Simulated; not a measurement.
# Geometry relaxation of AlNH6O

AlNH6O, computed with RKS PBE-D4/6-31G*.

The input holds or restrains some coordinates. It belongs to a series of runs on one base structure; here: pulled along the bonds that form and break, towards end B. Figures and captions count atoms from 1; the log counts them from 0 in places.

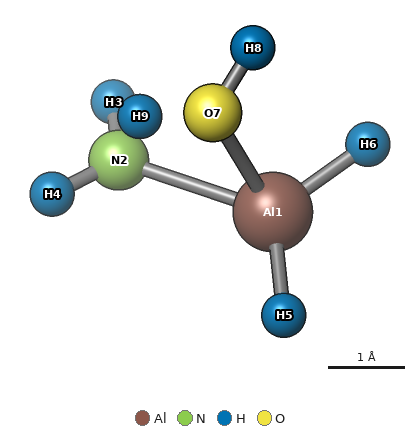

**Figure 1.** The starting structure (ball-and-stick view, seen at a tilt; atoms are numbered from 1 in the order of the input). Sticks mark near contacts. Bond lengths as drawn: Al–H 1.56 Å, Al–N 2.27 Å, Al–O 2.08 Å, H–N 1.06 Å and H–O 1.01 Å.

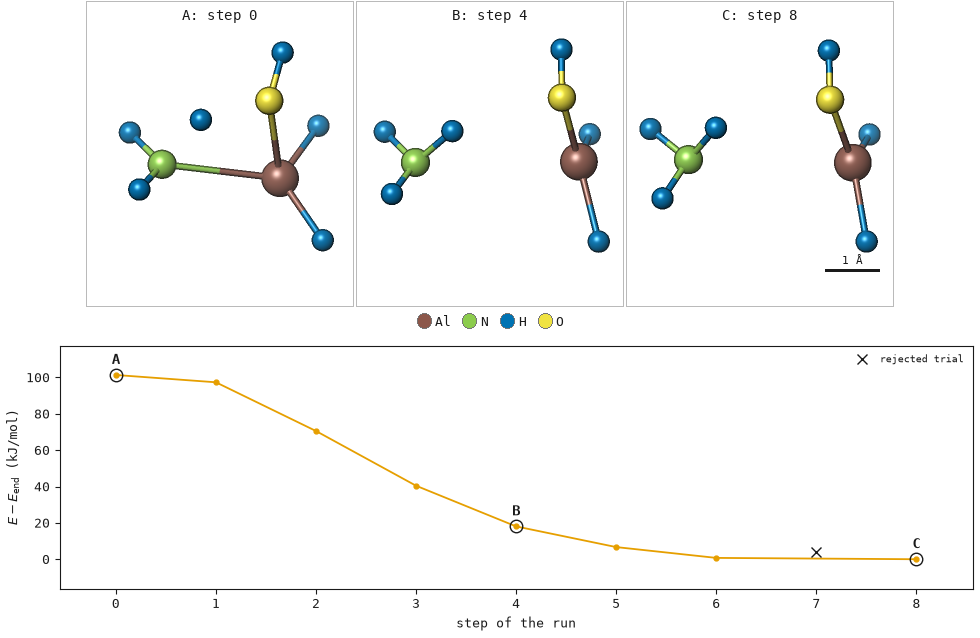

**Figure 2.** Frames of the restrained relaxation (ball-and-stick view, seen at a tilt) above the curves, on which the letters mark them (the first geometry is step 0 here and step 1 in the log).

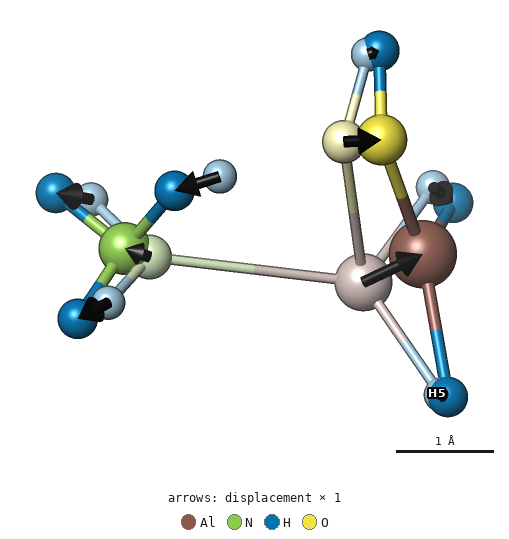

**Figure 3.** Start (faint) and end (solid) with the displacements as black arrows, at true length (ball-and-stick view, seen at a tilt). The two geometries are laid on each other by the best rigid fit. The largest move after the best rigid fit is that of Al1, 0.70 Å. By element the largest moves are Al 0.70 Å, H 0.49 Å, O 0.39 Å, N 0.28 Å. Among the contacts that change: Al1–N2 2.270 → 3.100 Å, Al1–O7 2.080 → 1.769 Å, N2–H9 1.349 → 1.044 Å, N2–H3 1.060 → 1.024 Å. New bonds form: N2–H9 (1.35 → 1.04 Å). Among the angles that change: H6–Al1–O7 92.8° → 118.5°, H3–N2–H4 120.0° → 107.5°, H5–Al1–O7 105.4° → 114.6°. Over 8 geometry steps the energy falls by 101.3 kJ/mol. Largest force component: 2.7 eV/Å at the start, 0.77 eV/Å at the end. The line search rejected the trial step at point 7 (counted from 0) and went back. (Atoms are counted from 1 in the order of the input.)

The input that produced these results follows, with the program's output.

Input file
```yaml
crystal:
  periodic: [false, false, false]
  atoms:
    - { symbol: Al, position_ang: [0.0, 0.0, 0.0] }
    - { symbol: "N", position_ang: [0.0, 0.0, 2.27] }
    - { symbol: H, position_ang: [-0.877, -0.2713, 2.8] }
    - { symbol: H, position_ang: [0.877, 0.2713, 2.8] }
    - { symbol: H, position_ang: [1.351, 0.0, -0.78] }
    - { symbol: H, position_ang: [-1.351, 0.0, -0.78] }
    - { symbol: O, position_ang: [-0.2602, 1.9567, 0.6559] }
    - { symbol: H, position_ang: [-1.1988, 2.262, 0.4419] }
    - { symbol: H, position_ang: [-0.1672, 1.2578, 1.8121] }
basis:
  gaussian: { orbitals: "6-31G*" }
hamiltonian:
  xc: pbe
  dispersion: d4
relax:
  f_tol: 0.15
  max_steps: 25
  restrain:
    - { distance: [0, 6], at: 1.78, k: 30.0 }
    - { distance: [8, 1], at: 1.06, k: 30.0 }
    - { distance: [0, 1], at: 3.12, k: 30.0 }
    - { distance: [8, 6], at: 2.21, k: 30.0 }
```

Launched with:
```bash
dft run input.yaml --threads 1 --pin off --max-ram 2048MiB --backend cpu --events-out ev --progress --plain --runs-dir out
```

What the program printed
```
The last accepted step is kept in [file] (removed where the run ends without a failure and the disk answers)
Engine: dft, aarch64-unknown-linux-gnu
Functional definition: PBE
  parameter kappa = 0.804
  parameter beta = 0.06672455060314922
  exchange = pbe_x(kappa = kappa, mu = beta*pi^2/3)
  correlation = pbe_c(beta = beta)
799 factors; their error is unknown
mean field evaluation 1: about -10212.6968 eV, gradient 7.3e1 eV
mean field evaluation 2: about -10150.6612 eV, gradient 1.6e2 eV
mean field evaluation 4: about -10221.8956 eV, gradient 2.3e1 eV
mean field evaluation 8: about -10222.9197 eV, gradient 1.4e-1 eV
mean field evaluation 16: about -10222.8912 eV, gradient 7.7e-5 eV
mean field -10222.89121995 eV, -375.6843230088 hartree, gradient 1.6e-5 eV, S^2 0.000000; 0 other end points of the search recorded, 0 dependent functions left out
the calculation of the forces begins
reference -10222.89126272 eV, -375.6843245804 hartree; 17, 17 occupied and 44, 44 virtual orbitals, 799 factors
relax step   1: F+E_penalty+E_count = -10223.01055376 eV  Δ(F+E_penalty+E_count) = +0.000e0 eV  max|allowed force component| = 2.663e0 eV/Å  E_restraint = 24.42577400 eV  max|allowed force component, restraints' pulls added| = 2.506e1 eV/Å  Δτ_max = 0.0000 Å  (27 SCF iters, accepted)
  distance Al 0 - O 6 = 2.0800 Å
  distance H 8 - N 1 = 1.3490 Å
  distance Al 0 - N 1 = 2.2700 Å
  distance H 8 - O 6 = 1.3542 Å
these checks for a lower state are left out or cut short: starts, cluster_reference, orbital_swaps, neighbouring_geometries, increment
799 factors; their error is unknown
mean field -10222.93568707 eV, -375.6859571452 hartree, gradient 8.5e-6 eV, S^2 0.000000; 0 other end points of the search recorded, 0 dependent functions left out
the calculation of the forces begins
reference -10222.93573091 eV, -375.6859587563 hartree; 17, 17 occupied and 44, 44 virtual orbitals, 799 factors
relax step   2: F+E_penalty+E_count = -10223.05219622 eV  Δ(F+E_penalty+E_count) = -4.164e-2 eV  max|allowed force component| = 4.203e0 eV/Å  E_restraint = 9.68465599 eV  max|allowed force component, restraints' pulls added| = 1.616e1 eV/Å  Δτ_max = 0.1939 Å  (33 SCF iters, accepted)
  distance Al 0 - O 6 = 1.9768 Å
  distance H 8 - N 1 = 1.1924 Å
  distance Al 0 - N 1 = 2.5700 Å
  distance H 8 - O 6 = 1.6743 Å
these checks for a lower state are left out or cut short: starts, cluster_reference, orbital_swaps, neighbouring_geometries, increment
799 factors; their error is unknown
mean field evaluation 32: about -10223.2165 eV, gradient 1.0e-3 eV
mean field -10223.21645251 eV, -375.6962750847 hartree, gradient 2.6e-5 eV, S^2 0.000000; 0 other end points of the search recorded, 0 dependent functions left out
the calculation of the forces begins
reference -10223.21649749 eV, -375.6962767378 hartree; 17, 17 occupied and 44, 44 virtual orbitals, 799 factors
relax step   3: F+E_penalty+E_count = -10223.32994234 eV  Δ(F+E_penalty+E_count) = -2.777e-1 eV  max|allowed force component| = 3.552e0 eV/Å  E_restraint = 2.04337267 eV  max|allowed force component, restraints' pulls added| = 6.272e0 eV/Å  Δτ_max = 0.1927 Å  (32 SCF iters, accepted)
  distance Al 0 - O 6 = 1.8551 Å
  distance H 8 - N 1 = 1.0364 Å
  distance Al 0 - N 1 = 2.8205 Å
  distance H 8 - O 6 = 2.0091 Å
these checks for a lower state are left out or cut short: starts, cluster_reference, orbital_swaps, neighbouring_geometries, increment
799 factors; their error is unknown
mean field -10223.53265741 eV, -375.7078954003 hartree, gradient 4.7e-6 eV, S^2 0.000000; 0 other end points of the search recorded, 0 dependent functions left out
the calculation of the forces begins
reference -10223.53270247 eV, -375.7078970565 hartree; 17, 17 occupied and 44, 44 virtual orbitals, 799 factors
relax step   4: F+E_penalty+E_count = -10223.64185563 eV  Δ(F+E_penalty+E_count) = -3.119e-1 eV  max|allowed force component| = 2.543e0 eV/Å  E_restraint = 0.12725347 eV  max|allowed force component, restraints' pulls added| = 1.524e0 eV/Å  Δτ_max = 0.1948 Å  (28 SCF iters, accepted)
  distance Al 0 - O 6 = 1.7714 Å
  distance H 8 - N 1 = 1.0335 Å
  distance Al 0 - N 1 = 3.0357 Å
  distance H 8 - O 6 = 2.1855 Å
these checks for a lower state are left out or cut short: starts, cluster_reference, orbital_swaps, neighbouring_geometries, increment
799 factors; their error is unknown
mean field -10223.76810790 eV, -375.7165480464 hartree, gradient 6.3e-6 eV, S^2 0.000000; 0 other end points of the search recorded, 0 dependent functions left out
the calculation of the forces begins
reference -10223.76815346 eV, -375.7165497207 hartree; 17, 17 occupied and 44, 44 virtual orbitals, 799 factors
relax step   5: F+E_penalty+E_count = -10223.87378021 eV  Δ(F+E_penalty+E_count) = -2.319e-1 eV  max|allowed force component| = 2.143e0 eV/Å  E_restraint = 0.03980046 eV  max|allowed force component, restraints' pulls added| = 1.103e0 eV/Å  Δτ_max = 0.1997 Å  (27 SCF iters, accepted)
  distance Al 0 - O 6 = 1.7722 Å
  distance H 8 - N 1 = 1.0426 Å
  distance Al 0 - N 1 = 3.0722 Å
  distance H 8 - O 6 = 2.2070 Å
these checks for a lower state are left out or cut short: starts, cluster_reference, orbital_swaps, neighbouring_geometries, increment
799 factors; their error is unknown
mean field -10223.88587598 eV, -375.7208759434 hartree, gradient 4.6e-6 eV, S^2 0.000000; 0 other end points of the search recorded, 0 dependent functions left out
the calculation of the forces begins
reference -10223.88592092 eV, -375.7208775949 hartree; 17, 17 occupied and 44, 44 virtual orbitals, 799 factors
relax step   6: F+E_penalty+E_count = -10223.99161630 eV  Δ(F+E_penalty+E_count) = -1.178e-1 eV  max|allowed force component| = 1.521e0 eV/Å  E_restraint = 0.00854615 eV  max|allowed force component, restraints' pulls added| = 1.741e0 eV/Å  Δτ_max = 0.1940 Å  (27 SCF iters, accepted)
  distance Al 0 - O 6 = 1.7798 Å
  distance H 8 - N 1 = 1.0710 Å
  distance Al 0 - N 1 = 3.0993 Å
  distance H 8 - O 6 = 2.2144 Å
these checks for a lower state are left out or cut short: starts, cluster_reference, orbital_swaps, neighbouring_geometries, increment
799 factors; their error is unknown
mean field -10223.94739175 eV, -375.7231366064 hartree, gradient 6.8e-6 eV, S^2 0.000000; 0 other end points of the search recorded, 0 dependent functions left out
the calculation of the forces begins
reference -10223.94743678 eV, -375.7231382611 hartree; 17, 17 occupied and 44, 44 virtual orbitals, 799 factors
relax step   7: F+E_penalty+E_count = -10224.05325676 eV  Δ(F+E_penalty+E_count) = -6.164e-2 eV  max|allowed force component| = 6.780e-1 eV/Å  E_restraint = 0.01313434 eV  max|allowed force component, restraints' pulls added| = 1.785e-1 eV/Å  Δτ_max = 0.2000 Å  (26 SCF iters, accepted)
  distance Al 0 - O 6 = 1.7715 Å
  distance H 8 - N 1 = 1.0434 Å
  distance Al 0 - N 1 = 3.0977 Å
  distance H 8 - O 6 = 2.2155 Å
these checks for a lower state are left out or cut short: starts, cluster_reference, orbital_swaps, neighbouring_geometries, increment
799 factors; their error is unknown
mean field evaluation 64: about -10223.9408 eV, gradient 2.2e-1 eV
mean field -10223.91492654 eV, -375.7219435319 hartree, gradient 2.5e-5 eV, S^2 0.000000; 0 other end points of the search recorded, 0 dependent functions left out
the calculation of the forces begins
reference -10223.91497165 eV, -375.7219451896 hartree; 17, 17 occupied and 44, 44 virtual orbitals, 799 factors
relax step   8: F+E_penalty+E_count = -10224.02100550 eV  Δ(F+E_penalty+E_count) = +3.225e-2 eV  max|allowed force component| = 6.993e-1 eV/Å  E_restraint = 0.01154636 eV  max|allowed force component, restraints' pulls added| = 5.286e-1 eV/Å  Δτ_max = 0.2000 Å  (26 SCF iters, rejected (line search))
  distance Al 0 - O 6 = 1.7689 Å
  distance H 8 - N 1 = 1.0445 Å
  distance Al 0 - N 1 = 3.1002 Å
  distance H 8 - O 6 = 2.2136 Å
these checks for a lower state are left out or cut short: starts, cluster_reference, orbital_swaps, neighbouring_geometries, increment
799 factors; their error is unknown
mean field -10223.95491314 eV, -375.7234130125 hartree, gradient 3.4e-6 eV, S^2 0.000000; 0 other end points of the search recorded, 0 dependent functions left out
the calculation of the forces begins
reference -10223.95495807 eV, -375.7234146635 hartree; 17, 17 occupied and 44, 44 virtual orbitals, 799 factors
relax step   9: F+E_penalty+E_count = -10224.06087374 eV  Δ(F+E_penalty+E_count) = -7.617e-3 eV  max|allowed force component| = 7.675e-1 eV/Å  E_restraint = 0.01172371 eV  max|allowed force component, restraints' pulls added| = 8.033e-2 eV/Å  Δτ_max = 0.0909 Å  (27 SCF iters, accepted)
  distance Al 0 - O 6 = 1.7692 Å
  distance H 8 - N 1 = 1.0439 Å
  distance Al 0 - N 1 = 3.1002 Å
  distance H 8 - O 6 = 2.2140 Å
799 factors; their error is unknown
mean field -10223.95491314 eV, -375.7234130125 hartree, gradient 1.2e-5 eV, S^2 0.000000; 1 other end points of the search recorded, 0 dependent functions left out
the calculation of the forces begins
reference -10223.95495807 eV, -375.7234146635 hartree; 17, 17 occupied and 44, 44 virtual orbitals, 799 factors
Total energy: -10224.06091867 eV, -375.7273086438 hartree
Atom 0 at    -0.097825     0.450255    -0.527416 Å, force     0.008001     0.224498     0.755665 eV/Å
Atom 1 at    -0.031194     0.062082     2.547677 Å, force     0.016824     0.541983    -0.767511 eV/Å
Atom 2 at    -0.789666    -0.103609     3.215143 Å, force    -0.030058     0.022521     0.003541 eV/Å
Atom 3 at     0.853014    -0.075921     3.045320 Å, force     0.024969    -0.013346     0.017688 eV/Å
Atom 4 at     1.411516     0.037056    -0.836922 Å, force    -0.005103    -0.019364    -0.011335 eV/Å
Atom 5 at    -1.412617    -0.293355    -1.064228 Å, force    -0.011208    -0.012856    -0.020589 eV/Å
Atom 6 at    -0.282138     2.021172     0.265329 Å, force    -0.058516    -0.218923    -0.230414 eV/Å
Atom 7 at    -1.211618     2.317054     0.326081 Å, force     0.059646    -0.004413    -0.003599 eV/Å
Atom 8 at    -0.065671     1.061766     2.248917 Å, force    -0.004556    -0.520100     0.256554 eV/Å
Dipole moment:    -0.251046     0.094554     0.450143 e Å
```

Trajectory as extended XYZ (Å, eV, eV/Å), 9 frames, from step=1 to step=9
```
9
Properties=species:S:1:pos:R:3:forces:R:3 step=1 energy=-10223.01055
Al    0.0000    0.0000    0.0000   -0.2582   2.6626   2.0690
N     0.0000    0.0000    2.2700   -0.0307   1.9962  -1.5976
H    -0.8770   -0.2713    2.8000    1.6545   0.3158  -0.1593
H     0.8770    0.2713    2.8000   -1.2643  -1.3099  -0.0228
H     1.3510    0.0000   -0.7800    0.6284  -0.4682   0.0462
H    -1.3510    0.0000   -0.7800   -0.7091  -0.7936  -0.1101
O    -0.2602    1.9567    0.6559   -0.4863  -0.7206  -0.3021
H    -1.1988    2.2620    0.4419    1.2125  -0.5597   0.4336
H    -0.1672    1.2578    1.8121   -0.7468  -1.1226  -0.3568
9
Properties=species:S:1:pos:R:3:forces:R:3 step=2 energy=-10223.05220
Al   -0.0107    0.1073   -0.1612   -0.3328   3.2159   2.3649
N    -0.0062    0.0448    2.4081   -0.2843   3.2163  -4.2026
H    -0.8758   -0.2729    2.8315    0.5899  -0.0377   1.0128
H     0.8855    0.2603    2.8359    0.0370  -1.0764   1.3437
H     1.3718   -0.0056   -0.7899    1.0541  -0.5269  -0.2130
H    -1.3765   -0.0110   -0.7940   -1.3113  -0.9922  -0.5366
O    -0.2535    1.9554    0.4971   -0.1433  -1.0750  -0.2044
H    -1.2000    2.2614    0.4377    0.8069  -0.4824  -0.0858
H    -0.1608    1.1368    1.9547   -0.4162  -2.2417   0.5210
9
Properties=species:S:1:pos:R:3:forces:R:3 step=3 energy=-10223.32994
Al   -0.0241    0.2323   -0.3072   -0.1819   2.8054   1.9197
N    -0.0122    0.0887    2.5096   -0.1517   1.6116  -3.5521
H    -0.8753   -0.2791    2.8641    0.2105  -0.4513   1.3461
H     0.9017    0.2400    2.8770    0.6010  -1.1716   1.6925
H     1.3964   -0.0169   -0.7964    0.9815  -0.5078  -0.2319
H    -1.4107   -0.0351   -0.8098   -1.4187  -1.1121  -0.5974
O    -0.2453    1.9584    0.3353   -0.2169  -0.5882  -0.0563
H    -1.1926    2.2517    0.4288    0.8399  -0.4766  -0.2844
H    -0.1641    1.0364    2.1185   -0.6637  -0.1094  -0.2362
9
Properties=species:S:1:pos:R:3:forces:R:3 step=4 energy=-10223.64186
Al   -0.0373    0.3695   -0.4448   -0.1643   1.0103   1.0938
N    -0.0160    0.1022    2.5790    0.3375   1.5720  -2.5434
H    -0.8694   -0.3143    2.9304    0.6053  -0.2988   1.0177
H     0.9336    0.1811    2.9496   -0.6503  -1.0126   0.9247
H     1.4358   -0.0407   -0.8063    0.2274  -0.2148  -0.1243
H    -1.4721   -0.1042   -0.8387   -0.4088  -0.6747  -0.2878
O    -0.2322    1.9937    0.2347   -0.1708   0.1180   0.1532
H    -1.1716    2.2408    0.4111    0.5059  -0.1941  -0.2779
H    -0.1970    1.0484    2.2049   -0.2821  -0.3054   0.0441
9
Properties=species:S:1:pos:R:3:forces:R:3 step=5 energy=-10223.87378
Al   -0.0598    0.5103   -0.4346    0.0487   0.0333   0.4013
N     0.0000    0.0126    2.5964   -0.1240   0.7399  -2.1426
H    -0.8499   -0.2411    3.1014    0.4416   0.1099   0.4055
H     0.8790    0.0955    3.0953   -0.1535  -0.2916   0.6646
H     1.3479   -0.0437   -0.8945    0.2953   0.1377   0.0704
H    -1.3652   -0.2716   -0.8600   -0.3846  -0.0723  -0.0246
O    -0.2465    2.1339    0.2509   -0.3056  -0.4074  -0.0959
H    -1.2035    2.3685    0.2800    0.3855  -0.0039   0.0467
H    -0.1283    0.9120    2.0849   -0.2034  -0.2457   0.6745
9
Properties=species:S:1:pos:R:3:forces:R:3 step=6 energy=-10223.99162
Al   -0.0765    0.4983   -0.5174    0.0755   0.0398   0.9655
N    -0.0017    0.0336    2.5460   -0.2427   1.5214  -1.3790
H    -0.8121   -0.2522    3.1056    0.2462   0.0627   0.1325
H     0.8607    0.0241    3.0970   -0.1599  -0.1215   0.1790
H     1.3881   -0.0121   -0.8902    0.0275   0.1138  -0.0412
H    -1.4154   -0.3076   -0.8736   -0.0669   0.0831  -0.1067
O    -0.2378    2.0852    0.2722   -0.3368  -0.3508  -0.4119
H    -1.1819    2.3626    0.2555    0.3042   0.0044   0.0921
H    -0.1496    1.0447    2.2249    0.1530  -1.3528   0.5698
9
Properties=species:S:1:pos:R:3:forces:R:3 step=7 energy=-10224.05326
Al   -0.0635    0.4510   -0.5166   -0.2065   0.2446   0.6780
N    -0.0541    0.0668    2.5572    0.0944   0.4746  -0.6688
H    -0.8006   -0.1048    3.2403    0.0571   0.0229  -0.0731
H     0.8447   -0.0837    3.0313   -0.1140   0.0382  -0.0117
H     1.4246    0.0459   -0.9265    0.0109  -0.0077   0.0714
H    -1.4066   -0.2811   -1.0124    0.0568  -0.0250  -0.0164
O    -0.2712    2.0217    0.2758    0.1532  -0.2722  -0.2681
H    -1.2073    2.2921    0.3031   -0.0645   0.0340   0.0373
H    -0.0924    1.0686    2.2677    0.0126  -0.5093   0.2514
9
Properties=species:S:1:pos:R:3:forces:R:3 step=8 energy=-10224.02101 accepted=F
Al   -0.1429    0.4475   -0.5328    0.5444   0.1227   0.6993
N     0.0457    0.0779    2.5395   -0.2852   0.5164  -0.6139
H    -0.7534   -0.2353    3.1033    0.1085   0.0548   0.0406
H     0.8773    0.0788    3.1432   -0.1018  -0.0309  -0.1129
H     1.3664   -0.0513   -0.7629   -0.1531   0.0358  -0.0865
H    -1.4509   -0.2408   -1.1512   -0.0814   0.0114   0.0582
O    -0.2515    2.0250    0.2600   -0.3136  -0.2787  -0.1677
H    -1.1813    2.3093    0.3695    0.0801   0.1131  -0.0565
H    -0.1355    1.0654    2.2514    0.2022  -0.5446   0.2393
9
Properties=species:S:1:pos:R:3:forces:R:3 step=9 energy=-10224.06087
Al   -0.0978    0.4503   -0.5274    0.0080   0.2245   0.7557
N    -0.0312    0.0621    2.5477    0.0168   0.5420  -0.7675
H    -0.7897   -0.1036    3.2151   -0.0301   0.0225   0.0035
H     0.8530   -0.0759    3.0453    0.0250  -0.0133   0.0177
H     1.4115    0.0371   -0.8369   -0.0051  -0.0194  -0.0113
H    -1.4126   -0.2934   -1.0642   -0.0112  -0.0129  -0.0206
O    -0.2821    2.0212    0.2653   -0.0585  -0.2189  -0.2304
H    -1.2116    2.3171    0.3261    0.0596  -0.0044  -0.0036
H    -0.0657    1.0618    2.2489   -0.0046  -0.5201   0.2566
```

Results in brief

```json
{"quantity": "outcome", "value": "converged under the restraints of the input"}
{"quantity": "total energy", "value": "−10224.0609 eV"}
{"quantity": "mean-field energy", "value": "−10223.9550 eV"}
{"quantity": "largest force (length of the vector) at the end, held atoms and coordinates included", "value": "0.940 eV/Å"}
{"quantity": "hardware", "value": "1 thread of Arm Neoverse V2, 24 GiB of memory available, shared host"}
{"quantity": "wall time", "value": "16 s"}
{"quantity": "peak memory", "value": "0.13 GiB"}
```
